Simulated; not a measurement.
**Energy and gradient calculation of SnNH$_{5}$**

SnNH$_{5}$, SMILES [NH2][SnH3], computed with HF/STO-3G, RHF.

The geometry comes from this level: PBE0-D4/def2-TZVP. Figures and captions count atoms from 1; the log counts them from 0 in places.

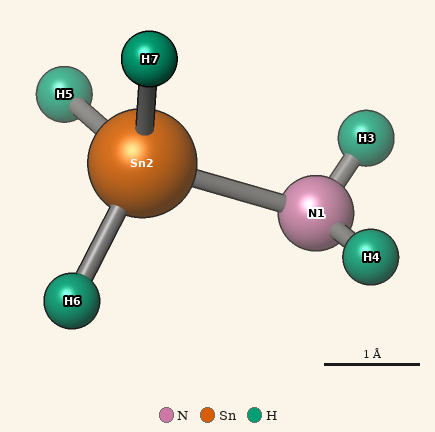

*The input geometry (ball-and-stick view, seen at a tilt; atoms are numbered from 1 in the order of the input). Sticks mark near contacts.*

Bond lengths as drawn: H–N 1.01 Å, H–Sn 1.70 to 1.72 Å and N–Sn 2.03 Å.

**Summary**

- outcome: converged
- total energy: −6019.943345 hartree
- basis functions: 37
- largest force: 1.941 eV/Å
- SCF solution under orbital rotations: stable
- HOMO: −7.77 eV
- LUMO: 11.08 eV
- dipole moment: 1.51 D
- hardware: 1 thread of Arm Neoverse V2, 128 GiB of memory available, shared host
- wall time: 1.2 s
- peak memory: 0.24 GiB

**Input file**
```yaml
crystal:
  periodic: [false, false, false]
  atoms:
    - {symbol: "N", position_ang: [-0.499600, -1.183300, 0.116600]}
    - {symbol: Sn, position_ang: [0.136800, 0.730400, -0.135600]}
    - {symbol: H, position_ang: [-0.001800, -1.844500, -0.466500]}
    - {symbol: H, position_ang: [-0.413700, -1.504900, 1.072700]}
    - {symbol: H, position_ang: [-0.115800, 1.092800, -1.781700]}
    - {symbol: H, position_ang: [-0.836300, 1.684400, 0.888000]}
    - {symbol: H, position_ang: [1.791700, 0.957100, 0.260900]}
basis:
  gaussian: {orbitals: STO-3G}
output: {forces: true, orbitals: {seedname: orbitals}}
hamiltonian: {xc: hf}
accuracy: high
```

Run as:
```bash
dft run in.yaml --threads 1 --pin off --max-ram 2610MiB --events-out events.jsonl --progress --plain --runs-dir runs
```

**Output**
```
Functional definition: HF
  name "HF"
  exchange = exact_x
  correlation = 0
694 factors; integrals over basis functions are off by at most 4.5e-9 eV
mean field evaluation 1: about -163810.2066 eV, gradient 1.5e1 eV
mean field evaluation 2: about -163810.2336 eV, gradient 1.5e1 eV
mean field evaluation 4: about -163811.0008 eV, gradient 8.6e-1 eV
mean field evaluation 8: about -163811.0035 eV, gradient 5.5e-6 eV
mean field -163811.00354110 eV, -6019.9433450494 hartree, gradient 2.5e-8 eV, S^2 0.000000; 0 other end points of the search recorded, 0 dependent functions left out
the calculation of the forces begins
reference -163811.00354110 eV, -6019.9433450494 hartree; 31, 31 occupied and 6, 6 virtual orbitals, 694 factors
Total energy: -163811.00354110 eV, -6019.9433450494 hartree
Atom 0 at    -0.499600    -1.183300     0.116600 Å, force    -0.100008     1.886483    -0.445010 eV/Å
Atom 1 at     0.136800     0.730400    -0.135600 Å, force    -0.064926     0.371838    -0.099304 eV/Å
Atom 2 at    -0.001800    -1.844500    -0.466500 Å, force     0.360629    -0.653616    -0.177655 eV/Å
Atom 3 at    -0.413700    -1.504900     1.072700 Å, force     0.160866    -0.488918     0.571173 eV/Å
Atom 4 at    -0.115800     1.092800    -1.781700 Å, force     0.228399    -0.202167     1.254425 eV/Å
Atom 5 at    -0.836300     1.684400     0.888000 Å, force     0.780707    -0.655590    -0.791996 eV/Å
Atom 6 at     1.791700     0.957100     0.260900 Å, force    -1.365666    -0.258031    -0.311633 eV/Å
Dipole moment:     0.300121     0.061249     0.066771 e Å
```

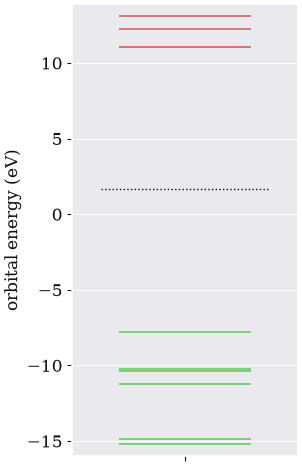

*Orbital energies near the frontier; the dotted line parts filled from empty levels, and levels within 0.02 eV of each other stand side by side.*

Highest filled −7.77 eV, lowest empty 11.08 eV, 18.85 eV apart.
